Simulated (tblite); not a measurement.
C$_{5}$H$_{11}$AsGe: saddle-point search

- system: C$_{5}$H$_{11}$AsGe, SMILES C#C[C@H](CC)[GeH2][AsH2]
- method: GFN2-xTB saddle search (eigenvector following) and harmonic vibrations, gas phase (tblite 0.8.0)

The run did not end well.

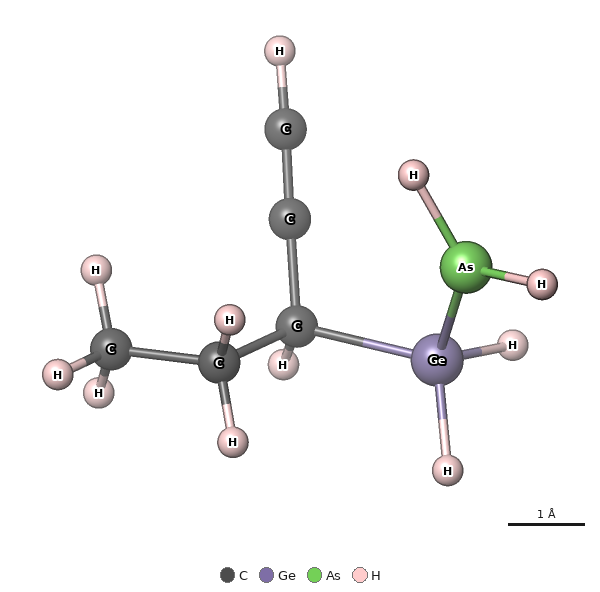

Figure 1. The structure as given in the input (ball-and-stick view, seen at a tilt). Sticks mark near contacts.

## The input
```
{"job": {"xc": "GFN2-xTB", "basis": "xTB", "kind": "saddle"}, "charge": 0, "multiplicity": 1}
C      0.122223     2.567923     0.358664
C     -0.034454     1.504782    -0.172075
C     -0.189323     0.203061    -0.771917
C     -1.053024    -0.711682     0.096496
C     -2.488698    -0.215596     0.202829
Ge     1.628674    -0.600985    -1.049295
As     2.639944    -0.654615     0.990546
H      0.228405     3.510500     0.806495
H     -0.661527     0.329009    -1.752483
H     -1.045335    -1.719147    -0.332169
H     -0.609163    -0.769498     1.096461
H     -2.955774    -0.179732    -0.780009
H     -3.074930    -0.878202     0.835393
H     -2.513409     0.784587     0.630250
H      1.549832    -2.041931    -1.537039
H      2.382955     0.154290    -2.159247
H      3.774354    -1.468458     1.407335
H      2.299251     0.185694     2.129768
```

The first line tells a small driver script what to run in tblite; the rest is the geometry in Å.

Launch command:
```bash
OMP_NUM_THREADS=1 python <driver script> task.json out
```

## Log
```
step      E/eV     max force
  0    -556.77694   0.8303
  1    -556.80487   1.2387
  2    -556.87912   1.9205
  3    -557.01423   2.5857
  4    -557.27075   3.0698
  5    -557.60172   2.9977
  6    -557.94087   2.5598
  7    -558.24081   1.8505
  8    -558.46713   1.1235
  9    -558.61615   0.6467
 10    -558.66001   0.5766
 11    -558.73164   0.3186
 12    -558.76916   0.2318
 13    -558.78064   0.2036
 14    -558.77939   0.1611
 15    -558.78043   0.3128
 16    -558.78381   0.0667
 17    -558.78622   0.0464
 18    -558.78882   0.0799
 19    -558.78885   0.0516
 20    -558.78530   0.0685
 21    -558.78338   0.0657
 22    -558.78050   0.0789
 23    -558.77929   0.0616
 24    -558.77630   0.0891
 25    -558.77463   0.1043
 26    -558.77433   0.1047
 27    -558.77251   0.0437
 28    -558.76969   0.1474
 29    -558.77057   0.0397
 30    -558.76975   0.0366
 31    -558.76827   0.0608
 32    -558.76382   0.0639
 33    -558.75981   0.0917
 34    -558.77026   0.0662
 35    -558.78194   0.1470
 36    -558.77640   0.0384
 37    -558.78196   0.0601
 38    -558.78704   0.0917
 39    -558.79087   0.0826
 40    -558.79327   0.0924
 41    -558.79530   0.0692
 42    -558.79487   0.0266
 43    -558.79396   0.1009
 44    -558.79490   0.0286
 45    -558.79539   0.0415
 46    -558.79589   0.0090
 47    -558.79630   0.0173
 48    -558.79652   0.0201
 49    -558.79656   0.0230
 50    -558.79645   0.0222
 51    -558.79587   0.0221
 52    -558.79512   0.0291
 53    -558.79427   0.0499
 54    -558.79332   0.0119
 55    -558.79338   0.1015
 56    -558.79416   0.0130
 57    -558.79461   0.0175
 58    -558.79480   0.0139
 59    -558.79487   0.0288
 60    -558.79469   0.0360
 61    -558.79443   0.0130
 62    -558.79376   0.0125
 63    -558.79275   0.0172
 64    -558.79226   0.0822
 65    -558.79231   0.0370
 66    -558.79234   0.0222
 67    -558.79217   0.0395
 68    -558.79169   0.0168
 69    -558.79073   0.1172
 70    -558.79140   0.0137
lowest wavenumbers (cm-1): -3.9 46.4 67.5 93.1 118.6 154.9
```

## Trajectory as extended XYZ (Å, eV, eV/Å), 12 frames, from step=0 to step=70
```
18
Properties=species:S:1:pos:R:3:forces:R:3 step=0 energy=-556.77694
C     0.1222    2.5679    0.3587    0.0040  -0.0050   0.0010
C    -0.0345    1.5048   -0.1721   -0.0040   0.0000   0.0040
C    -0.1893    0.2031   -0.7719   -0.0060  -0.0110  -0.0090
C    -1.0530   -0.7117    0.0965   -0.0080  -0.0040   0.0040
C    -2.4887   -0.2156    0.2028   -0.0110   0.0040   0.0020
Ge    1.6287   -0.6010   -1.0493    0.1520   0.1710  -0.0680
As    2.6399   -0.6546    0.9905   -0.5230  -0.5870   0.2670
H     0.2284    3.5105    0.8065    0.0070   0.0110   0.0080
H    -0.6615    0.3290   -1.7525    0.0060  -0.0140  -0.0190
H    -1.0453   -1.7191   -0.3322    0.0000  -0.0040   0.0020
H    -0.6092   -0.7695    1.0965    0.0000  -0.0070   0.0050
H    -2.9558   -0.1797   -0.7800    0.0010   0.0030  -0.0090
H    -3.0749   -0.8782    0.8354    0.0000  -0.0030   0.0120
H    -2.5134    0.7846    0.6302    0.0070   0.0070   0.0030
H     1.5498   -2.0419   -1.5370   -0.0030  -0.0060  -0.0100
H     2.3830    0.1543   -2.1592   -0.0010   0.0170  -0.0090
H     3.7744   -1.4685    1.4073    0.1820   0.2220  -0.0780
H     2.2993    0.1857    2.1298    0.1970   0.2040  -0.1050
18
Properties=species:S:1:pos:R:3:forces:R:3 step=6 energy=-557.94087
C     0.1836    2.4865    0.3324    0.0050  -0.0480  -0.0420
C    -0.0254    1.4357   -0.2072   -0.0170   0.0970   0.0170
C    -0.1920    0.1370   -0.8144    0.0420   0.0340  -0.0550
C    -1.0694   -0.7678    0.0554    0.0130   0.0070   0.0050
C    -2.4630   -0.1778    0.2643    0.0490   0.0010  -0.0200
Ge    1.6839   -0.5709   -1.0687    0.2410   0.2160   0.0740
As    2.3980   -0.8788    1.1379   -1.3420  -1.7830   1.2540
H     0.3265    3.4245    0.7814   -0.0220  -0.0080   0.0040
H    -0.6606    0.2668   -1.7960   -0.0170   0.0050   0.0050
H    -1.1454   -1.7542   -0.4148    0.0010   0.0490   0.0120
H    -0.5875   -0.8981    1.0336    0.0010   0.0020  -0.0290
H    -2.9922   -0.0765   -0.6833    0.0530  -0.0110   0.0200
H    -3.0556   -0.8116    0.9210    0.0340  -0.0160  -0.0220
H    -2.3825    0.8089    0.7193   -0.0150  -0.0380  -0.0260
H     1.6247   -1.9985   -1.6464    0.0090   0.2500   0.0550
H     2.3990    0.2751   -2.1094    0.0300   0.0630  -0.2170
H     3.8172   -1.2121    1.4760    0.3210   0.8510  -0.4590
H     2.1408    0.3119    2.0188    0.6130   0.3310  -0.5750
18
Properties=species:S:1:pos:R:3:forces:R:3 step=12 energy=-558.76916
C     0.1595    2.5631    0.3384   -0.0020  -0.0120  -0.0060
C    -0.0116    1.5026   -0.1940   -0.0030  -0.0080   0.0010
C    -0.1541    0.1939   -0.7811    0.0060  -0.0080   0.0180
C    -1.0260   -0.7160    0.0871   -0.0370  -0.0160   0.0250
C    -2.4521   -0.2015    0.2413    0.0190   0.0270  -0.0260
Ge    1.6625   -0.6701   -0.9175   -0.0010  -0.0560  -0.0210
As    2.3152   -1.2086    1.3196    0.2060   0.0650   0.0840
H     0.2705    3.5082    0.7807   -0.0020  -0.0020  -0.0020
H    -0.6013    0.2998   -1.7746    0.0090  -0.0110   0.0080
H    -1.0389   -1.7179   -0.3614   -0.0220   0.0620   0.0420
H    -0.5647   -0.7989    1.0837   -0.0590   0.0060  -0.0580
H    -2.9459   -0.1404   -0.7288    0.0350   0.0040   0.0500
H    -3.0280   -0.8682    0.8796   -0.0120   0.0090  -0.0040
H    -2.4466    0.7922    0.6895   -0.0050  -0.0590  -0.0390
H     1.4322   -1.9620   -1.7104    0.0160   0.0680  -0.0130
H     2.5378    0.1472   -1.8643    0.0200  -0.0110   0.0840
H     3.7941   -0.9340    1.1376   -0.2180   0.0220  -0.0600
H     2.0974    0.2106    1.7745    0.0480  -0.0800  -0.0830
18
Properties=species:S:1:pos:R:3:forces:R:3 step=19 energy=-558.78885
C     0.1310    2.5506    0.3440    0.0070  -0.0300  -0.0110
C    -0.0037    1.4708   -0.1594    0.0050   0.0300   0.0120
C    -0.1446    0.1510   -0.7201   -0.0110  -0.0010  -0.0020
C    -1.0715   -0.7149    0.1358   -0.0120   0.0000  -0.0070
C    -2.4866   -0.1526    0.1962   -0.0190  -0.0140  -0.0050
Ge    1.6633   -0.7308   -0.8695    0.0050   0.0050   0.0040
As    2.5667   -1.2977    1.2742   -0.0310  -0.0300  -0.0030
H     0.2187    3.5094    0.7617    0.0150  -0.0140   0.0010
H    -0.5635    0.2455   -1.7276   -0.0020   0.0010   0.0030
H    -1.0956   -1.7268   -0.2829    0.0010   0.0040  -0.0020
H    -0.6611   -0.7816    1.1518   -0.0080   0.0030  -0.0130
H    -2.9104   -0.0792   -0.8056    0.0170  -0.0130   0.0470
H    -3.1306   -0.7939    0.7965    0.0280   0.0280  -0.0170
H    -2.4763    0.8431    0.6362   -0.0080  -0.0220  -0.0090
H     1.4360   -1.9679   -1.7377    0.0060   0.0070  -0.0020
H     2.5339    0.1406   -1.7663   -0.0050  -0.0020   0.0080
H     3.8903   -0.6798    0.9444    0.0150   0.0040  -0.0020
H     2.1040    0.0143    1.8282   -0.0050   0.0440  -0.0010
18
Properties=species:S:1:pos:R:3:forces:R:3 step=25 energy=-558.77463
C     0.0609    2.5651    0.3181    0.0110  -0.0460  -0.0120
C    -0.0323    1.4664   -0.1527    0.0100   0.0450   0.0190
C    -0.1454    0.1374   -0.6979   -0.0040   0.0060  -0.0040
C    -1.1004   -0.7249    0.1294    0.0020  -0.0020  -0.0040
C    -2.5001   -0.1251    0.1904   -0.0570   0.0160  -0.0050
Ge    1.6695   -0.7374   -0.8222   -0.0020   0.0030   0.0010
As    2.6612   -1.3126    1.2819   -0.0210   0.0350   0.0060
H     0.1163    3.5365    0.7118    0.0250  -0.0220   0.0070
H    -0.5335    0.2219   -1.7192   -0.0060   0.0050   0.0010
H    -1.1467   -1.7231   -0.3188    0.0080   0.0030   0.0020
H    -0.7045   -0.8316    1.1470    0.0030   0.0040  -0.0100
H    -2.8806    0.0550   -0.8168    0.0190  -0.0360   0.0960
H    -3.1865   -0.7986    0.7044    0.0540   0.0590  -0.0250
H    -2.4788    0.8269    0.7218   -0.0140  -0.0730  -0.0530
H     1.4445   -1.9815   -1.6805    0.0030   0.0000  -0.0090
H     2.5231    0.1311   -1.7367    0.0040   0.0070  -0.0030
H     3.9770   -0.7148    0.8748   -0.0280  -0.0190   0.0160
H     2.2564    0.0092    1.8653   -0.0070   0.0120  -0.0240
18
Properties=species:S:1:pos:R:3:forces:R:3 step=31 energy=-558.76827
C     0.0183    2.5688    0.3088    0.0180  -0.0170   0.0030
C    -0.0511    1.4644   -0.1516    0.0070   0.0130   0.0050
C    -0.1474    0.1332   -0.6945   -0.0030   0.0030  -0.0060
C    -1.1144   -0.7327    0.1150    0.0040   0.0000   0.0000
C    -2.5052   -0.1136    0.1926   -0.0150  -0.0040   0.0040
Ge    1.6728   -0.7345   -0.7958   -0.0020   0.0040  -0.0090
As    2.6729   -1.2990    1.3070   -0.0070   0.0570   0.0080
H     0.0560    3.5435    0.6957    0.0290  -0.0120   0.0140
H    -0.5185    0.2161   -1.7223   -0.0090   0.0060  -0.0020
H    -1.1753   -1.7188   -0.3567    0.0090  -0.0040   0.0030
H    -0.7202   -0.8696    1.1293    0.0080   0.0070   0.0000
H    -2.8744    0.1167   -0.8060   -0.0050  -0.0290   0.0200
H    -3.2058   -0.7959    0.6709    0.0240   0.0130   0.0050
H    -2.4743    0.8121    0.7644   -0.0040  -0.0170  -0.0260
H     1.4583   -1.9871   -1.6448    0.0030   0.0030  -0.0110
H     2.5258    0.1312   -1.7143    0.0010   0.0050  -0.0020
H     4.0143   -0.8000    0.8469   -0.0500  -0.0250   0.0240
H     2.3684    0.0651    1.8553   -0.0080  -0.0030  -0.0320
18
Properties=species:S:1:pos:R:3:forces:R:3 step=38 energy=-558.78704
C     0.0400    2.6009    0.2636    0.0090  -0.0190   0.0000
C    -0.0599    1.4961   -0.1906    0.0030   0.0170   0.0070
C    -0.1610    0.1570   -0.7133   -0.0050   0.0010  -0.0040
C    -1.0797   -0.7115    0.1484    0.0060   0.0010  -0.0070
C    -2.4990   -0.1613    0.2077   -0.0610   0.0110   0.0000
Ge    1.6721   -0.6764   -0.8273    0.0050  -0.0020  -0.0020
As    2.5166   -1.3495    1.3094   -0.0090   0.0200  -0.0070
H     0.0996    3.5771    0.6435    0.0150  -0.0090   0.0090
H    -0.5691    0.2162   -1.7282   -0.0040   0.0040   0.0010
H    -1.0950   -1.7249   -0.2665    0.0070  -0.0050  -0.0030
H    -0.6695   -0.7709    1.1647    0.0050   0.0030  -0.0030
H    -2.9085   -0.0553   -0.7983    0.0210  -0.0240   0.0860
H    -3.1476   -0.8278    0.7771    0.0510   0.0590  -0.0370
H    -2.5014    0.8200    0.6825   -0.0140  -0.0620  -0.0400
H     1.5187   -1.8711   -1.7679    0.0020   0.0030  -0.0020
H     2.5543    0.2655   -1.6360   -0.0020  -0.0020   0.0000
H     3.9258   -1.0323    0.9011   -0.0240  -0.0110   0.0130
H     2.3635    0.0481    1.8302   -0.0050   0.0140  -0.0120
18
Properties=species:S:1:pos:R:3:forces:R:3 step=44 energy=-558.79490
C     0.0888    2.6069    0.2726    0.0010   0.0000   0.0030
C    -0.0548    1.5166   -0.2040    0.0000  -0.0030   0.0010
C    -0.1728    0.1808   -0.7319   -0.0010  -0.0020   0.0000
C    -1.0565   -0.6931    0.1608   -0.0020  -0.0010  -0.0010
C    -2.4989   -0.2063    0.2056    0.0190  -0.0030   0.0020
Ge    1.6635   -0.6422   -0.8536    0.0020  -0.0020  -0.0010
As    2.3883   -1.3274    1.3196    0.0170   0.0230  -0.0010
H     0.1792    3.5743    0.6685    0.0010  -0.0010   0.0030
H    -0.6085    0.2378   -1.7346    0.0010   0.0010   0.0000
H    -1.0280   -1.7230   -0.2126   -0.0020   0.0030  -0.0020
H    -0.6413   -0.6929    1.1775   -0.0030  -0.0020  -0.0040
H    -2.9371   -0.2201   -0.7900   -0.0070  -0.0030  -0.0230
H    -3.0981   -0.8413    0.8537   -0.0100  -0.0140   0.0150
H    -2.5398    0.8128    0.5831    0.0020   0.0210   0.0060
H     1.5385   -1.8166   -1.8229   -0.0010  -0.0020   0.0020
H     2.5656    0.3215   -1.6118   -0.0010  -0.0030  -0.0010
H     3.8344   -1.1893    0.9431   -0.0180   0.0020   0.0050
H     2.3775    0.1016    1.7769    0.0010  -0.0140  -0.0050
18
Properties=species:S:1:pos:R:3:forces:R:3 step=50 energy=-558.79645
C     0.1153    2.5501    0.3911    0.0000  -0.0080  -0.0030
C    -0.0429    1.4856   -0.1369    0.0010   0.0060   0.0030
C    -0.1762    0.1726   -0.7164   -0.0030   0.0010   0.0000
C    -1.0970   -0.7119    0.1271    0.0010   0.0010   0.0000
C    -2.5300   -0.1967    0.1532   -0.0010   0.0000   0.0010
Ge    1.6478   -0.6764   -0.8253    0.0040  -0.0020  -0.0010
As    2.4585   -1.1532    1.3732    0.0110   0.0180  -0.0070
H     0.2150    3.4985    0.8290    0.0010  -0.0030  -0.0010
H    -0.5888    0.2738   -1.7254    0.0010   0.0000   0.0020
H    -1.0806   -1.7292   -0.2790    0.0000   0.0020   0.0000
H    -0.7056   -0.7530    1.1518   -0.0010  -0.0010  -0.0040
H    -2.9479   -0.1820   -0.8521    0.0020   0.0010   0.0040
H    -3.1553   -0.8331    0.7761    0.0020   0.0020  -0.0010
H    -2.5585    0.8158    0.5509    0.0010  -0.0020   0.0010
H     1.4766   -1.9319   -1.6793    0.0010   0.0050   0.0030
H     2.5274    0.2064   -1.7016   -0.0030  -0.0050   0.0030
H     3.8840   -1.1506    0.9033   -0.0110   0.0030   0.0060
H     2.5582    0.3153    1.6603   -0.0070  -0.0180  -0.0050
18
Properties=species:S:1:pos:R:3:forces:R:3 step=57 energy=-558.79461
C     0.1146    2.5199    0.4533    0.0000  -0.0050  -0.0040
C    -0.0467    1.4695   -0.1015    0.0010   0.0040   0.0020
C    -0.1808    0.1690   -0.7087    0.0000   0.0000   0.0000
C    -1.1218   -0.7235    0.1035   -0.0040  -0.0020   0.0020
C    -2.5488   -0.1905    0.1255    0.0020   0.0060  -0.0030
Ge    1.6409   -0.6863   -0.7989    0.0030  -0.0010   0.0000
As    2.4906   -1.0259    1.4098    0.0000   0.0030  -0.0030
H     0.2144    3.4581    0.9125    0.0010  -0.0020  -0.0020
H    -0.5764    0.2924   -1.7219    0.0010   0.0000   0.0010
H    -1.1133   -1.7309   -0.3271   -0.0010   0.0110   0.0050
H    -0.7430   -0.7938    1.1312   -0.0040   0.0000  -0.0100
H    -2.9540   -0.1442   -0.8845    0.0070   0.0000   0.0160
H    -3.1894   -0.8351    0.7238    0.0010   0.0040  -0.0010
H    -2.5699    0.8119    0.5495    0.0020  -0.0160  -0.0060
H     1.4572   -1.9873   -1.5779    0.0000   0.0020  -0.0010
H     2.5064    0.1452   -1.7373    0.0000  -0.0010   0.0010
H     3.8909   -1.1947    0.8969   -0.0010   0.0050   0.0000
H     2.7289    0.4463    1.5519   -0.0070  -0.0070   0.0010
18
Properties=species:S:1:pos:R:3:forces:R:3 step=63 energy=-558.79275
C     0.1630    2.4509    0.5411   -0.0010  -0.0020  -0.0040
C    -0.0206    1.4261   -0.0536    0.0000   0.0030   0.0000
C    -0.1744    0.1480   -0.7018   -0.0030   0.0000   0.0000
C    -1.1502   -0.7449    0.0679    0.0020   0.0010   0.0000
C    -2.5580   -0.1642    0.1033   -0.0070   0.0030   0.0000
Ge    1.6332   -0.7402   -0.7864    0.0040  -0.0010   0.0000
As    2.5579   -0.9157    1.4117   -0.0120  -0.0070  -0.0060
H     0.2771    3.3711    1.0325   -0.0010   0.0010  -0.0040
H    -0.5493    0.3102   -1.7174    0.0000  -0.0010   0.0030
H    -1.1728   -1.7324   -0.4047    0.0020   0.0030   0.0020
H    -0.7818   -0.8713    1.0935    0.0000   0.0020  -0.0040
H    -2.9485   -0.0499   -0.9070    0.0050  -0.0040   0.0160
H    -3.2281   -0.8169    0.6595    0.0080   0.0090  -0.0040
H    -2.5497    0.8143    0.5800   -0.0020  -0.0100  -0.0060
H     1.4070   -2.0911   -1.4630    0.0030   0.0090   0.0000
H     2.4756    0.0073   -1.8140   -0.0020  -0.0010   0.0060
H     3.9562   -0.9769    0.8716    0.0080  -0.0040  -0.0010
H     2.6634    0.5756    1.4868   -0.0040   0.0010   0.0010
18
Properties=species:S:1:pos:R:3:forces:R:3 step=70 energy=-558.79140
C     0.1478    2.4460    0.5654    0.0000   0.0000  -0.0020
C    -0.0300    1.4252   -0.0378    0.0000   0.0010  -0.0010
C    -0.1781    0.1511   -0.6953    0.0000   0.0000   0.0000
C    -1.1596   -0.7462    0.0618    0.0020   0.0000   0.0000
C    -2.5677   -0.1660    0.0891   -0.0010  -0.0010   0.0020
Ge    1.6313   -0.7343   -0.7710    0.0000   0.0000  -0.0010
As    2.5721   -0.8616    1.4226   -0.0120  -0.0060   0.0030
H     0.2564    3.3633    1.0634    0.0000   0.0010  -0.0030
H    -0.5458    0.3195   -1.7125   -0.0010  -0.0010   0.0000
H    -1.1782   -1.7309   -0.4163    0.0010  -0.0020   0.0010
H    -0.7995   -0.8781    1.0892    0.0020   0.0010   0.0020
H    -2.9511   -0.0493   -0.9231   -0.0010  -0.0010   0.0000
H    -3.2414   -0.8201    0.6387    0.0020   0.0000   0.0020
H    -2.5633    0.8108    0.5683    0.0000   0.0020   0.0010
H     1.4055   -2.0992   -1.4177    0.0010   0.0030  -0.0040
H     2.4671   -0.0069   -1.8178    0.0010   0.0020   0.0020
H     3.9550   -1.0439    0.8695    0.0060  -0.0020  -0.0020
H     2.7795    0.6207    1.4236   -0.0040   0.0030   0.0030
```

## What the run reported

| quantity | value |
| --- | --- |
| outcome | not converged |
| total energy | −558.7914 eV |
| point group | C1 |
| hardware | 1 CPU thread, shared host |
| wall time | 16 s |
| peak memory | 0.2 GiB |

The run did not converge. At least one of its steps failed, so the values that rest on that step are not results.

Hardware: one thread of AMD EPYC 7B13. The machine was shared with other jobs.
